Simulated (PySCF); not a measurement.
# C7H6: runs on many settings

Aim: see how C7H6 (`C#CC(C#C)C=C`) answers to the choice of functional, basis, grid and SCF options, and what happens with inputs that are wrong on purpose.

Computed with PySCF 2.14.0, with density-fitted response routines of our own, on a single molecule, in the gas phase or a continuum. Atoms count from 0, in the outputs and in this text.

### Step 1. The starting structure

13 atoms, charge 0, multiplicity 1; geometry from: GFN2-xTB.

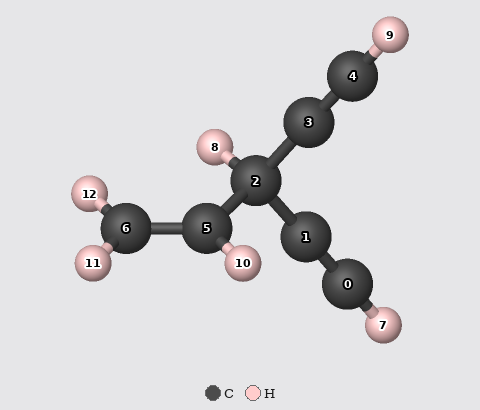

The starting geometry (carbon dark grey, hydrogen pink), atoms numbered.

### Step 2. NMR shieldings: PBE0/aug-cc-pVDZ

Job settings and geometry (Å):

```
{"job": {"kind": "nmr", "xc": "PBE0", "basis": "aug-cc-pVDZ", "pop": false, "gauge": [10, 10, 10], "scf": {"max_cycle": 52}}, "charge": 0, "multiplicity": 1}
C      2.671331     0.466405     0.066078
C      1.489961     0.383668     0.233749
C      0.048181     0.252515     0.404341
C     -0.236643    -0.907248     1.240166
C     -0.469315    -1.880134     1.895827
C     -0.606494     0.075788    -0.944549
C     -1.510508     0.901118    -1.433755
H      3.707544     0.554136    -0.070302
H     -0.338963     1.154340     0.897091
H     -0.678961    -2.722489     2.484401
H     -0.276793    -0.792683    -1.498639
H     -1.956503     0.745093    -2.401480
H     -1.847226     1.769978    -0.890656
```

With the program's defaults for keys left out, this is: common gauge origin PBE0/aug-cc-pVDZ NMR shielding, non-relativistic, gas phase.

On the command line:

```bash
$ OMP_NUM_THREADS=1 python probes_run.py task.json out
```

One launch serves the whole session: the jobs run in the order shown.

Standard output:

```text
final grid: 110688 points
cycle   1  E = -269.8112436667  dE =  1.060e+00  |g| = 4.332e-01  |ddm| = 2.519e+01
cycle   2  E = -269.8129095684  dE = -1.666e-03  |g| = 4.376e-01  |ddm| = 4.082e+00
cycle   3  E = -269.8552084730  dE = -4.230e-02  |g| = 1.738e-01  |ddm| = 1.985e+00
cycle   4  E = -269.8627196217  dE = -7.511e-03  |g| = 3.997e-02  |ddm| = 4.147e-01
cycle   5  E = -269.8631032407  dE = -3.836e-04  |g| = 9.680e-03  |ddm| = 1.205e-01
cycle   6  E = -269.8631240349  dE = -2.079e-05  |g| = 3.104e-03  |ddm| = 4.402e-02
cycle   7  E = -269.8631263276  dE = -2.293e-06  |g| = 1.016e-03  |ddm| = 1.141e-02
cycle   8  E = -269.8631265872  dE = -2.596e-07  |g| = 6.601e-05  |ddm| = 3.502e-03
cycle   9  E = -269.8631265883  dE = -1.119e-09  |g| = 2.240e-05  |ddm| = 4.074e-04
cycle  10  E = -269.8631265885  dE = -1.417e-10  |g| = 3.345e-06  |ddm| = 1.610e-04
converged SCF energy = -269.8631265885

GIAO shielding tensors (ppm)
atom      isotropic    diamagn.    paramagn.     s11        s22        s33       span
  0 C      316.685     812.149    -495.464     63.467    348.224    538.366    474.899
  1 C      181.192     655.844    -474.652     68.514    113.271    361.791    293.277
  2 C      271.967     698.967    -427.000    144.647    276.229    395.026    250.379
  3 C      194.354     466.085    -271.731     97.076    146.666    339.319    242.243
  4 C       10.684      42.401     -31.717   -254.909   -106.383    393.343    648.251
  5 C      -34.651     -11.020     -23.631   -131.882    -38.686     66.614    198.497
  6 C      -21.485     -44.212      22.726   -259.259    -11.882    206.685    465.944
  7 H      203.583     622.059    -418.476   -105.099    283.763    432.085    537.184
  8 H      260.649     944.906    -684.256    -69.786    347.538    504.196    573.982
  9 H     -114.360    -436.649     322.289   -378.684   -192.987    228.589    607.272
 10 H     -229.568    -920.683     691.115   -462.106   -370.478    143.880    605.986
 11 H     -283.119   -1108.850     825.731   -504.721   -426.143     81.505    586.226
 12 H      143.540     441.517    -297.977   -160.840    175.861    415.600    576.440
```

Run time: 13 s. Hardware: 1 thread of AMD EPYC 9R14, shared host; peak memory 0.76 GiB.

The run ended normally, but its values are not to be used for the molecule: a common gauge origin replaces GIAOs, so the shieldings depend on where the origin lies.

### Step 3. Ultraviolet spectrum: B97-D/def2-SVPD

Same as in step 2 but for these lines:

```diff
@@ -1,2 +1,2 @@
-{"job": {"kind": "nmr", "xc": "PBE0", "basis": "aug-cc-pVDZ", "pop": false, "gauge": [10, 10, 10], "scf": {"max_cycle": 52}}, "charge": 0, "multiplicity": 1}
+{"job": {"kind": "uv", "xc": "B97-D", "basis": "def2-SVPD", "nstates": 25, "ntriplets": 5, "tda": true, "grid": 4}, "charge": 0, "multiplicity": 1}
 C      2.671331     0.466405     0.066078
```

Level: TDA B97-D/def2-SVPD, vertical, gas phase, core orbitals frozen in the response.

Standard output:

```text
coarse grid: 11328 points
cycle   1  E = -269.6453751857  dE =  7.716e-01  |g| = 5.640e-01  |ddm| = 1.373e+01
cycle   2  E = -269.6031599541  dE =  4.222e-02  |g| = 6.875e-01  |ddm| = 4.487e+00
cycle   3  E = -269.7165945581  dE = -1.134e-01  |g| = 2.686e-01  |ddm| = 2.192e+00
cycle   4  E = -269.7343009962  dE = -1.771e-02  |g| = 7.007e-02  |ddm| = 4.204e-01
cycle   5  E = -269.7355303182  dE = -1.229e-03  |g| = 1.734e-02  |ddm| = 1.464e-01
cycle   6  E = -269.7355925292  dE = -6.221e-05  |g| = 7.548e-03  |ddm| = 4.585e-02
cycle   7  E = -269.7356071948  dE = -1.467e-05  |g| = 2.556e-03  |ddm| = 1.706e-02
cycle   8  E = -269.7356088925  dE = -1.698e-06  |g| = 2.571e-04  |ddm| = 5.182e-03
final grid: 294504 points
cycle   9  E = -269.7758169770  dE = -5.178e-05  |g| = 7.504e-03  |ddm| = 4.092e-01
cycle  10  E = -269.7758017154  dE =  1.526e-05  |g| = 1.043e-02  |ddm| = 5.038e-02
cycle  11  E = -269.7758221309  dE = -2.042e-05  |g| = 6.564e-03  |ddm| = 2.637e-02
cycle  12  E = -269.7758333766  dE = -1.125e-05  |g| = 3.626e-04  |ddm| = 9.205e-03
cycle  13  E = -269.7758334060  dE = -2.942e-08  |g| = 1.942e-04  |ddm| = 1.771e-03
cycle  14  E = -269.7758334146  dE = -8.619e-09  |g| = 7.333e-05  |ddm| = 3.973e-04
cycle  15  E = -269.7758334159  dE = -1.305e-09  |g| = 2.347e-05  |ddm| = 1.522e-04
cycle  16  E = -269.7758334160  dE = -1.037e-10  |g| = 1.215e-05  |ddm| = 5.369e-05
converged SCF energy = -269.7758334160

Static polarisability (au): isotropic 81.317, principal 59.351 89.847 94.753

Singlet excitations
state   eV       nm        f      main configurations
  1   5.5199    224.6   0.00568   H->L 0.55, H-2->L 0.44
  2   5.6364    220.0   0.00910   H-1->L 0.95
  3   5.9911    206.9   0.04692   H-4->L 0.38, H-2->L 0.28, H->L 0.15
  4   5.9919    206.9   0.00954   H-3->L 0.84
  5   6.2321    198.9   0.00428   H->L+1 0.67, H->L+2 0.22, H-2->L+1 0.10
  6   6.3465    195.4   0.00254   H->L+2 0.63, H-2->L+1 0.30
  7   6.3768    194.4   0.00183   H-1->L+1 0.97
  8   6.5650    188.9   0.00114   H-2->L+2 0.83, H-2->L+1 0.13
  9   6.6426    186.7   0.02350   H-1->L+2 0.69, H-3->L+1 0.27
 10   6.7651    183.3   0.07421   H-2->L+1 0.31, H-1->L+4 0.14, H-4->L+2 0.14
 11   6.8757    180.3   0.00620   H->L+3 0.92
 12   6.9239    179.1   0.01028   H-3->L+2 0.70
 13   6.9364    178.7   0.02082   H->L+4 0.67, H-3->L+2 0.12, H-4->L 0.09
 14   7.0012    177.1   0.00046   H-4->L+1 0.98
 15   7.0395    176.1   0.02747   H-1->L+3 0.48, H-3->L+1 0.19, H-3->L+2 0.14
 16   7.1398    173.7   0.02657   H-2->L+3 0.95
 17   7.1471    173.5   0.01217   H-1->L+3 0.43, H-2->L+4 0.27, H-3->L+1 0.10
 18   7.1657    173.0   0.00129   H-4->L+2 0.55, H-1->L+4 0.41
 19   7.4114    167.3   0.21877   H->L+7 0.16, H->L+4 0.15, H-4->L+4 0.15
 20   7.4635    166.1   0.01284   H->L+5 1.00
 21   7.4780    165.8   0.02649   H->L+7 0.34, H-2->L+4 0.29, H-3->L+3 0.10
 22   7.5055    165.2   0.02895   H-3->L+3 0.85
 23   7.5087    165.1   0.02322   H-3->L+4 0.38, H-1->L+4 0.19, H->L+6 0.14
 24   7.5502    164.2   0.01197   H->L+6 0.84, H-3->L+4 0.10
 25   7.6380    162.3   0.03850   H-1->L+5 0.93

Triplet excitations (Tamm-Dancoff, eV): 4.5178 5.1973 5.3428 5.4958 5.5288
```

It took 31 s on 1 thread of AMD EPYC 9R14, shared host; peak memory 0.57 GiB.

Frontier orbitals and where they lie:

| orbital | eV | atoms |
| --- | --- | --- |
| HOMO−3 | -7.07 | C1 21 %, C3 21 %, C0 20 % |
| HOMO−2 | -6.73 | C1 17 %, C3 17 %, C0 17 % |
| HOMO−1 | -6.66 | C4 21 %, C0 21 %, C3 18 % |
| HOMO | -6.48 | C4 17 %, C0 16 %, C6 16 % |
| LUMO | -1.11 | C6 32 %, C5 30 %, H12 5 % |
| LUMO+1 | -0.32 | C0 20 %, C4 20 %, C1 17 % |
| LUMO+2 | -0.18 | C0 15 %, C4 15 %, C1 14 % |

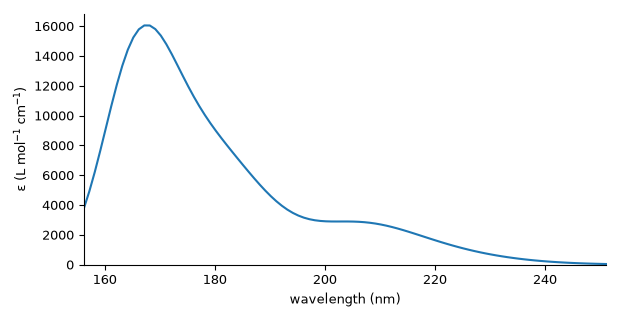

Absorption spectrum: each of the 25 states is a Gaussian band of 0.4 eV half-width at 1/e. Beyond the last state computed it falls off for lack of states.

Further results of this job:

| property | computed |
| --- | --- |
| dipole moment (D) | 0.48 |
| polarisability (Å³) | 12.05 |
| HOMO–LUMO gap (eV) | 5.37 |
| −ε(HOMO) (eV) | 6.48 |

### Step 4. Nuclear shieldings: BLYP/pcSseg-1

Same as in step 3 but for these lines:

```diff
@@ -1,2 +1,2 @@
-{"job": {"kind": "uv", "xc": "B97-D", "basis": "def2-SVPD", "nstates": 25, "ntriplets": 5, "tda": true, "grid": 4}, "charge": 0, "multiplicity": 1}
+{"job": {"kind": "nmr", "xc": "BLYP", "basis": "pcSseg-1", "pop": false}, "charge": 0, "multiplicity": 1}
 C      2.671331     0.466405     0.066078
```

Method: GIAO BLYP/pcSseg-1 NMR shielding, non-relativistic, gas phase.

Standard output:

```text
coarse grid: 11328 points
cycle   1  E = -269.8527890053  dE =  8.412e-01  |g| = 6.545e-01  |ddm| = 3.624e+00
cycle   2  E = -269.7882076809  dE =  6.458e-02  |g| = 8.135e-01  |ddm| = 1.671e+00
cycle   3  E = -269.9449808989  dE = -1.568e-01  |g| = 2.892e-01  |ddm| = 9.555e-01
cycle   4  E = -269.9650930513  dE = -2.011e-02  |g| = 6.817e-02  |ddm| = 2.390e-01
cycle   5  E = -269.9661874617  dE = -1.094e-03  |g| = 1.936e-02  |ddm| = 6.042e-02
cycle   6  E = -269.9662642410  dE = -7.678e-05  |g| = 8.195e-03  |ddm| = 2.232e-02
cycle   7  E = -269.9662804692  dE = -1.623e-05  |g| = 3.052e-03  |ddm| = 8.823e-03
cycle   8  E = -269.9662827775  dE = -2.308e-06  |g| = 2.810e-04  |ddm| = 2.716e-03
final grid: 110688 points
cycle   9  E = -270.0403290293  dE = -3.985e-05  |g| = 7.624e-03  |ddm| = 5.251e-02
cycle  10  E = -270.0403122784  dE =  1.675e-05  |g| = 1.085e-02  |ddm| = 1.878e-02
cycle  11  E = -270.0403377295  dE = -2.545e-05  |g| = 5.455e-03  |ddm| = 1.241e-02
cycle  12  E = -270.0403450763  dE = -7.347e-06  |g| = 5.641e-04  |ddm| = 3.813e-03
cycle  13  E = -270.0403451448  dE = -6.853e-08  |g| = 2.314e-04  |ddm| = 7.505e-04
cycle  14  E = -270.0403451555  dE = -1.070e-08  |g| = 1.030e-04  |ddm| = 2.200e-04
cycle  15  E = -270.0403451584  dE = -2.869e-09  |g| = 1.644e-05  |ddm| = 1.079e-04
cycle  16  E = -270.0403451584  dE =  6.821e-13  |g| = 1.649e-05  |ddm| = 2.151e-05
converged SCF energy = -270.0403451584

GIAO shielding tensors (ppm)
atom      isotropic    diamagn.    paramagn.     s11        s22        s33       span
  0 C      105.452     254.373    -148.920     33.855     42.230    240.272    206.417
  1 C       94.863     262.556    -167.692     -7.975     -1.661    294.225    302.200
  2 C      144.302     237.029     -92.726    137.393    141.492    154.022     16.629
  3 C       94.869     262.571    -167.702     -8.006     -1.621    294.234    302.240
  4 C      105.448     254.375    -148.927     33.860     42.281    240.203    206.342
  5 C       33.208     252.038    -218.830    -82.631     50.911    131.345    213.977
  6 C       58.052     251.065    -193.013    -45.488     71.212    148.432    193.920
  7 H       30.267      34.143      -3.875     25.543     25.697     39.562     14.019
  8 H       27.902      26.789       1.113     25.044     26.859     31.804      6.761
  9 H       30.268      34.149      -3.881     25.544     25.699     39.560     14.016
 10 H       25.865      30.424      -4.559     23.315     25.402     28.879      5.564
 11 H       26.652      28.358      -1.706     24.184     25.705     30.067      5.883
 12 H       26.642      30.302      -3.660     23.296     26.009     30.622      7.325
```

Wall time 16 s (1 thread of AMD EPYC 9R14, shared host); peak memory 0.64 GiB.

The references, computed at this level on geometries of the same kind, shield at (ppm): ¹H TMS 31.80, ¹³C TMS 178.1. Their shielding less the atom's gives the shift. The references are single molecules in the gas phase. Atoms listed in one row are averaged.

| atoms | environment | σ (ppm) | δ (ppm) |
| --- | --- | --- | --- |
| C5 | alkene CH | 33.2 | 144.8 |
| C6 | terminal =CH2 carbon | 58.1 | 120.0 |
| C1, C3 | alkyne carbon | 94.9 | 83.2 |
| C0, C4 | terminal alkyne carbon | 105.5 | 72.6 |
| C2 | allylic sp3 CH | 144.3 | 33.8 |
| H10 | hydrogen on an alkene CH | 25.87 | 5.93 |
| H12 | hydrogen on a terminal =CH2 carbon | 26.64 | 5.16 |
| H11 | hydrogen on a terminal =CH2 carbon | 26.65 | 5.15 |
| H8 | hydrogen on an allylic sp3 CH | 27.90 | 3.90 |
| H7, H9 | hydrogen on a terminal alkyne carbon | 30.27 | 1.53 |

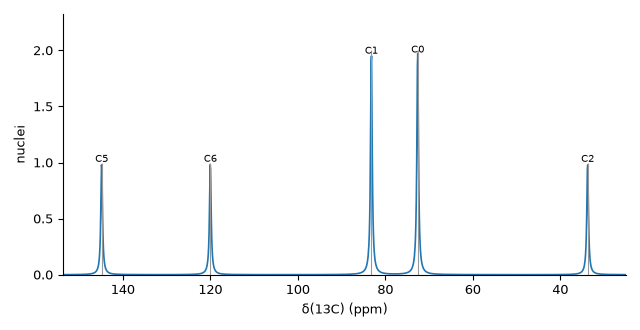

¹³C lines at the computed shifts, without couplings. Lines are broadened to a width of 0.44 ppm (Lorentzian).

[end of part 1 of 2]
